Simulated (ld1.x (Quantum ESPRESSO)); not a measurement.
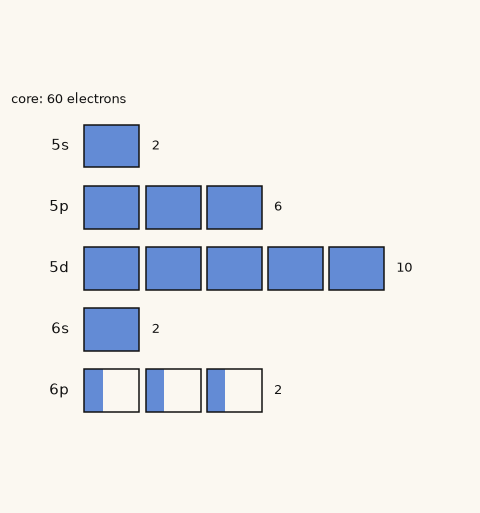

The valence shells of the reference configuration: a box for each of the 2l + 1 orbitals, shaded by the share of the shell that is filled, with the electron count at the right.

# Run report: Pb, pseudopotential generation (part 1 of 2)

- system: lead (Pb, Z = 82), core [Kr] 4d10 4f14, reference valence 5s2 5p6 5d10 6s2 6p2, valence charge 22.
- method: PAW potential, BLYP, fully relativistic, made with ld1.x (Quantum ESPRESSO) 7.5

The input:
```
 &input
   title='Pb', zed=82., rel=2, dft='BLYP', iswitch=3,
   config='[Xe] 4f14 5d10 6s2 6p2', rel_dist='average',
   nld=5, rlderiv=1.85, eminld=-13.0, emaxld=5.0, deld=0.04
 /
 &inputp
   pseudotype=3, lpaw=.true., tm=.true., lloc=-1, rcloc=1.25,
   nlcc=.true., rcore=1.00,
   which_augfun='BESSEL', rmatch_augfun=0.95,
   file_pseudopw='Pb.UPF', file_wfcaegen='ae.wfc', file_wfcncgen='nc.wfc', file_beta='beta', file_chi='chi', file_wfcusgen='us.wfc'
 /
6
5S  1  0   2.00   0.00  1.35  1.60  0.0
6S  2  0   2.00   0.00  1.35  1.60  0.0
5P  2  1   6.00   0.00  1.50  1.70  0.0
6P  3  1   2.00   0.00  1.50  1.70  0.0
5D  3  2  10.00   0.00  1.05  1.45  0.0
5D  3  2   0.00  -1.20  1.05  1.45  0.0
 &test
   configts(1)='5s2 5p6 5d10 6s2 6p2'
 /
```

Input of the test run:
```
 &input
   title='Pb', zed=82., rel=2, dft='BLYP', iswitch=2,
   config='[Xe] 4f14 5d10 6s2 6p2', rel_dist='average'
 /
 &test
   file_pseudo='Pb.UPF', nconf=8,
   configts(1)='5s2 5p6 5d10 6s2 6p2',
   configts(2)='5s2 5p6 5d10 6s2 6p1',
   configts(3)='5s2 5p6 5d10 6s2 6p0',
   configts(4)='5s2 5p6 5d10 6s1 6p0',
   configts(5)='5s2 5p6 5d10 6s2 6p1.5',
   configts(6)='5s2 5p5 5d10 6s2 6p2',
   configts(7)='5s2 5p6 5d9 6s2 6p3',
   configts(8)='5s2 5p6 5d10 6s1 6p3'
 /
```

Launched with:
```bash
ld1.x < Pb.in > Pb.out
```

Log:
```
     Program LD1 v.7.5
     --------------------------- All-electron run ----------------------------

     Pb
     dirac relativistic calculation

     atomic number is 82.00
     dft =BLYP   lsd =0 sic =0 latt =0  beta=0.20 tr2=1.0E-14
     Exchange-correlation= BLYP
                           (   1   3   1   3   0   0   0)
     mesh =1281 r(mesh) =  98.81810 a.u. xmin = -7.00 dx = 0.01250
     1 Ry =  13.60569312 eV, c = 137.03599908

     n l j   nl                  e(Ry)          e(Ha)          e(eV)
     Spin orbit split results
     1 0 0.5 1S 1( 2.00)     -6467.1032     -3233.5516    -87989.4217
     2 0 0.5 2S 1( 2.00)     -1155.6742      -577.8371    -15723.7490
     2 1 0.5 2P 1( 2.00)     -1109.7199      -554.8599    -15098.5083
     2 1 1.5 2P 1( 4.00)      -948.7163      -474.3581    -12907.9423
     3 0 0.5 3S 1( 2.00)      -277.3524      -138.6762     -3773.5720
     3 1 0.5 3P 1( 2.00)      -256.6431      -128.3216     -3491.8078
     3 1 1.5 3P 1( 4.00)      -220.7211      -110.3606     -3003.0640
     4 0 0.5 4S 1( 2.00)       -62.7553       -31.3777      -853.8295
     4 1 0.5 4P 1( 2.00)       -53.7984       -26.8992      -731.9647
     4 1 1.5 4P 1( 4.00)       -45.0026       -22.5013      -612.2921
     3 2 1.5 3D 1( 4.00)      -186.7312       -93.3656     -2540.6070
     3 2 2.5 3D 1( 6.00)      -179.0885       -89.5443     -2436.6234
     5 0 0.5 5S 1( 2.00)       -10.5495        -5.2748      -143.5339
     5 1 0.5 5P 1( 2.00)        -7.4930        -3.7465      -101.9481
     5 1 1.5 5P 1( 4.00)        -5.8453        -2.9227       -79.5299
     4 2 1.5 4D 1( 4.00)       -30.4288       -15.2144      -414.0043
     4 2 2.5 4D 1( 6.00)       -28.7879       -14.3939      -391.6790
     4 3 2.5 4F 1( 6.00)        -9.9201        -4.9601      -134.9701
     4 3 3.5 4F 1( 8.00)        -9.5503        -4.7752      -129.9386
     5 2 1.5 5D 1( 4.00)        -1.6479        -0.8239       -22.4203
     5 2 2.5 5D 1( 6.00)        -1.4579        -0.7290       -19.8362
     6 0 0.5 6S 1( 2.00)        -0.8745        -0.4373       -11.8984
     6 1 0.5 6P 1( 0.67)        -0.3312        -0.1656        -4.5057
     6 1 1.5 6P 1( 1.33)        -0.2242        -0.1121        -3.0510
     Averaged results
     1 0     1S 1( 2.00)     -6467.1032     -3233.5516    -87989.4217
     2 0     2S 1( 2.00)     -1155.6742      -577.8371    -15723.7490
     2 1     2P 1( 6.00)     -1002.3841      -501.1921    -13638.1310
     3 0     3S 1( 2.00)      -277.3524      -138.6762     -3773.5720
     3 1     3P 1( 6.00)      -232.6951      -116.3476     -3165.9786
     4 0     4S 1( 2.00)       -62.7553       -31.3777      -853.8295
     4 1     4P 1( 6.00)       -47.9346       -23.9673      -652.1829
     3 2     3D 1(10.00)      -182.1456       -91.0728     -2478.2168
     5 0     5S 1( 2.00)       -10.5495        -5.2748      -143.5339
     5 1     5P 1( 6.00)        -6.3946        -3.1973       -87.0026
     4 2     4D 1(10.00)       -29.4442       -14.7221      -400.6091
     4 3     4F 1(14.00)        -9.7088        -4.8544      -132.0950
     5 2     5D 1(10.00)        -1.5339        -0.7670       -20.8699
     6 0     6S 1( 2.00)        -0.8745        -0.4373       -11.8984
     6 1     6P 1( 2.00)        -0.2599        -0.1299        -3.5359

     final scf error:  3.2E-15 reached in  28 iterations

     Etot =  -41859.324101 Ry,  -20929.662050 Ha, -569525.118048 eV

     Ekin =   48747.401430 Ry,   24373.700715 Ha,  663242.184402 eV
     Encl = -105969.998403 Ry,  -52984.999201 Ha,-1441795.278514 eV
     Eh   =   16145.918601 Ry,    8072.959301 Ha,  219676.413678 eV
     Exc  =    -782.645729 Ry,    -391.322865 Ha,  -10648.437613 eV

     normalization and overlap integrals

     s(1S/1S) =  1.000000  <r> =   0.0160  <r2> =    0.0004  r(max) =   0.0099
     s(2S/2S) =  1.000000  <r> =   0.0669  <r2> =    0.0054  r(max) =   0.0575
     s(2P/2P) =  1.000000  <r> =   0.0549  <r2> =    0.0038  r(max) =   0.0426
     s(2P/2P) =  1.000000  <r> =   0.0638  <r2> =    0.0050  r(max) =   0.0495
     s(3S/3S) =  1.000000  <r> =   0.1739  <r2> =    0.0348  r(max) =   0.1622
     s(3P/3P) =  1.000000  <r> =   0.1644  <r2> =    0.0316  r(max) =   0.1504
     s(3P/3P) =  1.000000  <r> =   0.1807  <r2> =    0.0379  r(max) =   0.1663
     s(4S/4S) =  1.000000  <r> =   0.3841  <r2> =    0.1667  r(max) =   0.3609
     s(4P/4P) =  1.000000  <r> =   0.3853  <r2> =    0.1691  r(max) =   0.3609
     s(4P/4P) =  1.000000  <r> =   0.4199  <r2> =    0.2004  r(max) =   0.3939
     s(3D/3D) =  1.000000  <r> =   0.1570  <r2> =    0.0289  r(max) =   0.1295
     s(3D/3D) =  1.000000  <r> =   0.1619  <r2> =    0.0306  r(max) =   0.1328
     s(5S/5S) =  1.000000  <r> =   0.8538  <r2> =    0.8173  r(max) =   0.7932
     s(5P/5P) =  1.000000  <r> =   0.9125  <r2> =    0.9392  r(max) =   0.8235
     s(5P/5P) =  1.000000  <r> =   1.0047  <r2> =    1.1397  r(max) =   0.9101
     s(4D/4D) =  1.000000  <r> =   0.4246  <r2> =    0.2083  r(max) =   0.3842
     s(4D/4D) =  1.000000  <r> =   0.4357  <r2> =    0.2191  r(max) =   0.3939
     s(4F/4F) =  1.000000  <r> =   0.4509  <r2> =    0.2435  r(max) =   0.3476
     s(4F/4F) =  1.000000  <r> =   0.4572  <r2> =    0.2504  r(max) =   0.3520
     s(5D/5D) =  1.000000  <r> =   1.2793  <r2> =    1.9072  r(max) =   1.0574
     s(5D/5D) =  1.000000  <r> =   1.3291  <r2> =    2.0638  r(max) =   1.0841
     s(6S/6S) =  1.000000  <r> =   2.3148  <r2> =    6.0957  r(max) =   1.9754
     s(6P/6P) =  1.000000  <r> =   3.0321  <r2> =   10.7383  r(max) =   2.3828
     s(6P/6P) =  1.000000  <r> =   3.5601  <r2> =   14.8898  r(max) =   2.7684

     ------------------------ End of All-electron run ------------------------

     --------------------- Generating PAW atomic setup --------------------

      Generating local potential from pseudized AE potential:
      Matching radius rcloc =   1.2500

      Local pseudo, rcloc= 1.244 Estimated cut-off energy=    16.31 Ry

      Computing core charge for nlcc:

       r > 1.01 : true rho core
       r < 1.01 : rho core = a sin(br)/r    a=   5.60  b=   2.78

      Integrated core pseudo-charge :   2.43

     Fully relativistic calculation: |psi|^2

     Wfc 5S LC norm =  0.99929571 SC norm =  0.00070418 missing  0.00000010
     Speed at rcutus      0.702 a.u.,  v/c =  0.005123,  (v/c)^2 = -0.00002625

     Wfc 6S LC norm =  0.99990058 SC norm =  0.00009371 missing  0.00000571
     Speed at rcutus      1.140 a.u.,  v/c =  0.008317,  (v/c)^2 =  0.00006918

     Wfc 5P LC norm =  0.99938357 SC norm =  0.00061630 missing  0.00000013
     Speed at rcutus      0.612 a.u.,  v/c =  0.004466,  (v/c)^2 = -0.00001994

     Wfc 5P LC norm =  0.99948118 SC norm =  0.00051802 missing  0.00000080
     Speed at rcutus      0.652 a.u.,  v/c =  0.004756,  (v/c)^2 = -0.00002262

     Wfc 6P LC norm =  0.99994456 SC norm =  0.00005456 missing  0.00000088
     Speed at rcutus      0.823 a.u.,  v/c =  0.006005,  (v/c)^2 =  0.00003605

     Wfc 6P LC norm =  0.99996099 SC norm =  0.00003286 missing  0.00000616
     Speed at rcutus      0.576 a.u.,  v/c =  0.004205,  (v/c)^2 =  0.00001768

     Wfc 5D LC norm =  0.99967503 SC norm =  0.00032480 missing  0.00000017
     Speed at rcutus      1.462 a.u.,  v/c =  0.010670,  (v/c)^2 =  0.00011386

     Wfc 5D LC norm =  0.99969729 SC norm =  0.00029650 missing  0.00000621
     Speed at rcutus      1.532 a.u.,  v/c =  0.011177,  (v/c)^2 =  0.00012492
      Wfc-us  5S rcutus= 1.597  Estimated cut-off energy=    22.83 Ry
      Wfc-us  6S rcutus= 1.597  Estimated cut-off energy=    46.37 Ry
      Wfc-us  5P rcutus= 1.679  Estimated cut-off energy=    31.62 Ry
      Wfc-us  5P rcutus= 1.679  Estimated cut-off energy=    30.97 Ry
      Wfc-us  6P rcutus= 1.679  Estimated cut-off energy=    23.84 Ry
      Wfc-us  6P rcutus= 1.679  Estimated cut-off energy=    57.49 Ry
      Wfc-us  5D rcutus= 1.445  Estimated cut-off energy=    55.60 Ry
      Wfc-us  5D rcutus= 1.445  Estimated cut-off energy=    55.33 Ry
      Wfc-us  5D rcutus= 1.445  Estimated cut-off energy=    57.09 Ry
      Wfc-us  5D rcutus= 1.445  Estimated cut-off energy=    56.09 Ry

     Required augmentation: BESSEL   radius:    0.950000
     Suggested rho cutoff for augmentation: 108.47 Ry

     Estimated PAW energy =-1126.841789 Ryd

     The PAW screened D coefficients
    13.86215    15.45910     0.00000     0.00000     0.00000     0.00000
     0.00000     0.00000     0.00000     0.00000
    15.45910    12.52635     0.00000     0.00000     0.00000     0.00000
     0.00000     0.00000     0.00000     0.00000
     0.00000     0.00000    -1.21746     0.00000    -0.78728     0.00000
     0.00000     0.00000     0.00000     0.00000
     0.00000     0.00000     0.00000     2.10471     0.00000     3.80498
     0.00000     0.00000     0.00000     0.00000
     0.00000     0.00000    -0.78728     0.00000     0.13573     0.00000
     0.00000     0.00000     0.00000     0.00000
     0.00000     0.00000     0.00000     3.80498     0.00000     2.38020
     0.00000     0.00000     0.00000     0.00000
     0.00000     0.00000     0.00000     0.00000     0.00000     0.00000
     1.10546     0.00000     0.68642     0.00000
     0.00000     0.00000     0.00000     0.00000     0.00000     0.00000
     0.00000     1.23559     0.00000     0.77540
     0.00000     0.00000     0.00000     0.00000     0.00000     0.00000
     0.68642     0.00000     0.42704     0.00000
     0.00000     0.00000     0.00000     0.00000     0.00000     0.00000
     0.00000     0.77540     0.00000     0.48686

     The PAW descreened D coefficients (US)
     7.13039    -1.10303     0.00000     0.00000     0.00000     0.00000
     0.00000     0.00000     0.00000     0.00000
    -1.10303    -3.39125     0.00000     0.00000     0.00000     0.00000
     0.00000     0.00000     0.00000     0.00000
     0.00000     0.00000    11.75279     0.00000     4.65109     0.00000
     0.00000     0.00000     0.00000     0.00000
     0.00000     0.00000     0.00000     7.36481     0.00000    -3.24331
     0.00000     0.00000     0.00000     0.00000
     0.00000     0.00000     4.65109     0.00000     1.05623     0.00000
     0.00000     0.00000     0.00000     0.00000
     0.00000     0.00000     0.00000    -3.24331     0.00000    -4.03321
     0.00000     0.00000     0.00000     0.00000
     0.00000     0.00000     0.00000     0.00000     0.00000     0.00000
     1.09292     0.00000     0.72891     0.00000
     0.00000     0.00000     0.00000     0.00000     0.00000     0.00000
     0.00000     0.66989     0.00000     0.44724
     0.00000     0.00000     0.00000     0.00000     0.00000     0.00000
     0.72891     0.00000     0.48409     0.00000
     0.00000     0.00000     0.00000     0.00000     0.00000     0.00000
     0.00000     0.44724     0.00000     0.29763

     ------------------- End of pseudopotential generation -------------------

     --------------------------- All-electron run ----------------------------

     Pb
     dirac relativistic calculation

     atomic number is 82.00
     dft = SLA  LYP  B88  BLYP   lsd =0 sic =0 latt =0  beta=0.20 tr2=1.0E-14
     Exchange-correlation=  SLA  LYP  B88  BLYP
                           (   1   3   1   3   0   0   0)
     mesh =1281 r(mesh) =  98.81810 a.u. xmin = -7.00 dx = 0.01250
     1 Ry =  13.60569312 eV, c = 137.03599908

     n l j   nl                  e(Ry)          e(Ha)          e(eV)
     Spin orbit split results
     1 0 0.5 1S 1( 2.00)     -6467.1032     -3233.5516    -87989.4217
     2 0 0.5 2S 1( 2.00)     -1155.6742      -577.8371    -15723.7490
     2 1 0.5 2P 1( 2.00)     -1109.7199      -554.8599    -15098.5083
     2 1 1.5 2P 1( 4.00)      -948.7163      -474.3581    -12907.9423
     3 0 0.5 3S 1( 2.00)      -277.3524      -138.6762     -3773.5720
     3 1 0.5 3P 1( 2.00)      -256.6431      -128.3216     -3491.8078
     3 1 1.5 3P 1( 4.00)      -220.7211      -110.3606     -3003.0640
     4 0 0.5 4S 1( 2.00)       -62.7553       -31.3777      -853.8295
     4 1 0.5 4P 1( 2.00)       -53.7984       -26.8992      -731.9647
     4 1 1.5 4P 1( 4.00)       -45.0026       -22.5013      -612.2921
     3 2 1.5 3D 1( 4.00)      -186.7312       -93.3656     -2540.6070
     3 2 2.5 3D 1( 6.00)      -179.0885       -89.5443     -2436.6234
     5 0 0.5 5S 1( 2.00)       -10.5495        -5.2748      -143.5339
     5 1 0.5 5P 1( 2.00)        -7.4930        -3.7465      -101.9481
     5 1 1.5 5P 1( 4.00)        -5.8453        -2.9227       -79.5299
     4 2 1.5 4D 1( 4.00)       -30.4288       -15.2144      -414.0043
     4 2 2.5 4D 1( 6.00)       -28.7879       -14.3939      -391.6790
     4 3 2.5 4F 1( 6.00)        -9.9201        -4.9601      -134.9701
     4 3 3.5 4F 1( 8.00)        -9.5503        -4.7752      -129.9386
     5 2 1.5 5D 1( 4.00)        -1.6479        -0.8239       -22.4203
     5 2 2.5 5D 1( 6.00)        -1.4579        -0.7290       -19.8362
     6 0 0.5 6S 1( 2.00)        -0.8745        -0.4373       -11.8984
     6 1 0.5 6P 1( 0.67)        -0.3312        -0.1656        -4.5057
     6 1 1.5 6P 1( 1.33)        -0.2242        -0.1121        -3.0510
     Averaged results
     1 0     1S 1( 2.00)     -6467.1032     -3233.5516    -87989.4217
     2 0     2S 1( 2.00)     -1155.6742      -577.8371    -15723.7490
     2 1     2P 1( 6.00)     -1002.3841      -501.1921    -13638.1310
     3 0     3S 1( 2.00)      -277.3524      -138.6762     -3773.5720
     3 1     3P 1( 6.00)      -232.6951      -116.3476     -3165.9786
     4 0     4S 1( 2.00)       -62.7553       -31.3777      -853.8295
     4 1     4P 1( 6.00)       -47.9346       -23.9673      -652.1829
     3 2     3D 1(10.00)      -182.1456       -91.0728     -2478.2168
     5 0     5S 1( 2.00)       -10.5495        -5.2748      -143.5339
     5 1     5P 1( 6.00)        -6.3946        -3.1973       -87.0026
     4 2     4D 1(10.00)       -29.4442       -14.7221      -400.6091
     4 3     4F 1(14.00)        -9.7088        -4.8544      -132.0950
     5 2     5D 1(10.00)        -1.5339        -0.7670       -20.8699
     6 0     6S 1( 2.00)        -0.8745        -0.4373       -11.8984
     6 1     6P 1( 2.00)        -0.2599        -0.1299        -3.5359

     final scf error:  3.2E-15 reached in  28 iterations

     Etot =  -41859.324101 Ry,  -20929.662050 Ha, -569525.118048 eV

     Ekin =   48747.401430 Ry,   24373.700715 Ha,  663242.184402 eV
     Encl = -105969.998403 Ry,  -52984.999201 Ha,-1441795.278514 eV
     Eh   =   16145.918601 Ry,    8072.959301 Ha,  219676.413678 eV
     Exc  =    -782.645729 Ry,    -391.322865 Ha,  -10648.437613 eV

     normalization and overlap integrals

     s(1S/1S) =  1.000000  <r> =   0.0160  <r2> =    0.0004  r(max) =   0.0099
     s(2S/2S) =  1.000000  <r> =   0.0669  <r2> =    0.0054  r(max) =   0.0575
     s(2P/2P) =  1.000000  <r> =   0.0549  <r2> =    0.0038  r(max) =   0.0426
     s(2P/2P) =  1.000000  <r> =   0.0638  <r2> =    0.0050  r(max) =   0.0495
     s(3S/3S) =  1.000000  <r> =   0.1739  <r2> =    0.0348  r(max) =   0.1622
     s(3P/3P) =  1.000000  <r> =   0.1644  <r2> =    0.0316  r(max) =   0.1504
     s(3P/3P) =  1.000000  <r> =   0.1807  <r2> =    0.0379  r(max) =   0.1663
     s(4S/4S) =  1.000000  <r> =   0.3841  <r2> =    0.1667  r(max) =   0.3609
     s(4P/4P) =  1.000000  <r> =   0.3853  <r2> =    0.1691  r(max) =   0.3609
     s(4P/4P) =  1.000000  <r> =   0.4199  <r2> =    0.2004  r(max) =   0.3939
     s(3D/3D) =  1.000000  <r> =   0.1570  <r2> =    0.0289  r(max) =   0.1295
     s(3D/3D) =  1.000000  <r> =   0.1619  <r2> =    0.0306  r(max) =   0.1328
     s(5S/5S) =  1.000000  <r> =   0.8538  <r2> =    0.8173  r(max) =   0.7932
     s(5P/5P) =  1.000000  <r> =   0.9125  <r2> =    0.9392  r(max) =   0.8235
     s(5P/5P) =  1.000000  <r> =   1.0047  <r2> =    1.1397  r(max) =   0.9101
     s(4D/4D) =  1.000000  <r> =   0.4246  <r2> =    0.2083  r(max) =   0.3842
     s(4D/4D) =  1.000000  <r> =   0.4357  <r2> =    0.2191  r(max) =   0.3939
     s(4F/4F) =  1.000000  <r> =   0.4509  <r2> =    0.2435  r(max) =   0.3476
     s(4F/4F) =  1.000000  <r> =   0.4572  <r2> =    0.2504  r(max) =   0.3520
     s(5D/5D) =  1.000000  <r> =   1.2793  <r2> =    1.9072  r(max) =   1.0574
     s(5D/5D) =  1.000000  <r> =   1.3291  <r2> =    2.0638  r(max) =   1.0841
     s(6S/6S) =  1.000000  <r> =   2.3148  <r2> =    6.0957  r(max) =   1.9754
     s(6P/6P) =  1.000000  <r> =   3.0321  <r2> =   10.7383  r(max) =   2.3828
     s(6P/6P) =  1.000000  <r> =   3.5601  <r2> =   14.8898  r(max) =   2.7684

     ------------------------ End of All-electron run ------------------------

     Computing logarithmic derivative in   1.84421
     Message from routine run_pseudo:
     Warning: convergence not achieved
     Computing logarithmic derivative in   1.84421
     Computing the partial wave expansion
     R is outside the sphere for l=    0 j= 0.50
     R is outside the sphere for l=    0 j= 0.50
     R is outside the sphere for l=    1 j= 0.50
     R is outside the sphere for l=    1 j= 0.50
     R is outside the sphere for l=    1 j= 1.50
     R is outside the sphere for l=    1 j= 1.50
     R is outside the sphere for l=    2 j= 1.50
     R is outside the sphere for l=    2 j= 1.50
     R is outside the sphere for l=    2 j= 2.50
     R is outside the sphere for l=    2 j= 2.50

     ---------------------- Testing the pseudopotential ----------------------

     Pb
     dirac relativistic calculation

     atomic number is 82.00   valence charge is 22.00
     dft = SLA  LYP  B88  BLYP   lsd =0 sic =0 latt =0  beta=0.20 tr2=1.0E-14
     mesh =1281 r(mesh) =  98.81810 xmin = -7.00 dx = 0.01250

     n l  j  nl             e AE (Ry)       e PS (Ry)    De AE-PS (Ry)
     1 0 0.5 5S   1( 2.00)      -10.54954      -10.54955        0.00000
     2 1 0.5 5P   1( 2.00)       -7.49304       -7.49306        0.00001
     2 1 1.5 5P   1( 4.00)       -5.84534       -5.84535        0.00001
     3 2 1.5 5D   1( 4.00)       -1.64786       -1.64788        0.00002
     3 2 2.5 5D   1( 6.00)       -1.45794       -1.45794        0.00000
     2 0 0.5 6S   1( 2.00)       -0.87451       -0.87450       -0.00001
     3 1 0.5 6P   1( 0.67)       -0.33116       -0.33114       -0.00002
     3 1 1.5 6P   1( 1.33)       -0.22425       -0.22424       -0.00000

     eps = 9.6E-11  iter =201

     Etot =  -41859.324101 Ry,  -20929.662050 Ha, -569525.118048 eV
     Etotps = -1126.841329 Ry,    -563.420665 Ha,  -15331.457325 eV

     Ekin =     649.854251 Ry,     324.927125 Ha,    8841.717509 eV
     Encl =   -1314.831713 Ry,    -657.415857 Ha,  -17889.196802 eV
     Ehrt =     320.782169 Ry,     160.391084 Ha,    4364.463747 eV
     Ecxc =    -782.646035 Ry,    -391.323018 Ha,  -10648.441779 eV
     (Ecc =      -3.292402 Ry,      -1.646201 Ha,     -44.795410 eV)

     ---------------------- End of pseudopotential test ----------------------
```

Output of the test run (extracts):
```
     ---------------------- Testing the pseudopotential ----------------------

     Pb
     dirac relativistic calculation

     atomic number is 82.00   valence charge is 22.00
     dft =SLA  LYP  B88  BLYP   lsd =0 sic =0 latt =0  beta=0.20 tr2=1.0E-14
     mesh =1281 r(mesh) =  98.81810 xmin = -7.00 dx = 0.01250

     n l  j  nl             e AE (Ry)       e PS (Ry)    De AE-PS (Ry)
     1 0 0.5 5S   1( 2.00)      -10.54954      -10.54955        0.00000
     2 1 0.5 5P   1( 2.00)       -7.49304       -7.49306        0.00001
     2 1 1.5 5P   1( 4.00)       -5.84534       -5.84535        0.00001
     3 2 1.5 5D   1( 4.00)       -1.64786       -1.64788        0.00002
     3 2 2.5 5D   1( 6.00)       -1.45794       -1.45794        0.00000
     2 0 0.5 6S   1( 2.00)       -0.87451       -0.87450       -0.00001
     3 1 0.5 6P   1( 0.67)       -0.33116       -0.33114       -0.00002
     3 1 1.5 6P   1( 1.33)       -0.22425       -0.22424       -0.00000

     eps = 1.9E-11  iter =201

     Etot =  -41859.324100 Ry,  -20929.662050 Ha, -569525.118047 eV
     Etotps = -1126.841329 Ry,    -563.420665 Ha,  -15331.457325 eV

     Ekin =     649.854251 Ry,     324.927125 Ha,    8841.717510 eV
     Encl =   -1314.831713 Ry,    -657.415857 Ha,  -17889.196802 eV
     Ehrt =     320.782169 Ry,     160.391084 Ha,    4364.463747 eV
     Ecxc =    -782.646035 Ry,    -391.323018 Ha,  -10648.441779 eV
     (Ecc =      -3.292402 Ry,      -1.646201 Ha,     -44.795410 eV)

     ---------------------- End of pseudopotential test ----------------------
```

(Continued in part 2.) Outcome of the run: generated.

Timing: the calculation behind this needed 8.7 s (wall time) on one thread (processor not recorded).
